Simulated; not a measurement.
# How the atoms sit in PtC

PtC in the cubic space group F4̄3m; a = 4.718 Å. This is the relaxed structure, by PBE.

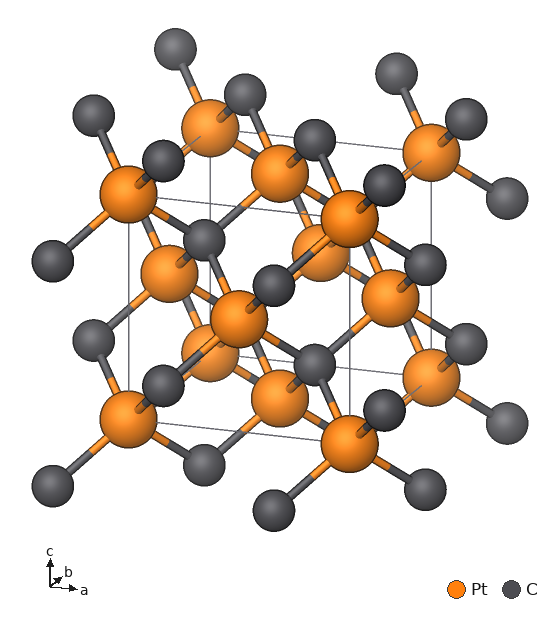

The frame is the conventional cell. Atoms beyond the cell are drawn where they complete the neighbours of those inside.

## Read from the plot

1. By how many C atoms is Pt surrounded, and in which shape?
2. And seen from C: to which atoms is it bound?
3. Which formula do these two numbers give?

## Answers

1. Four C, at the corners of a regular tetrahedron, 2.04 Å away.
2. To four Pt.
3. Each Pt has 4 bonds to C and each C has 4 to Pt, so there is 4/4 = 1 C for each Pt: PtC.

The structure was constructed for the calculation and doesn't come from an experiment.

Measured cost: 5.3 s on 4 threads of Arm Neoverse V1, shared host (cell relaxation, PBE, PtC, 2 atoms, k-mesh 14×14×14, cutoff 420 eV).
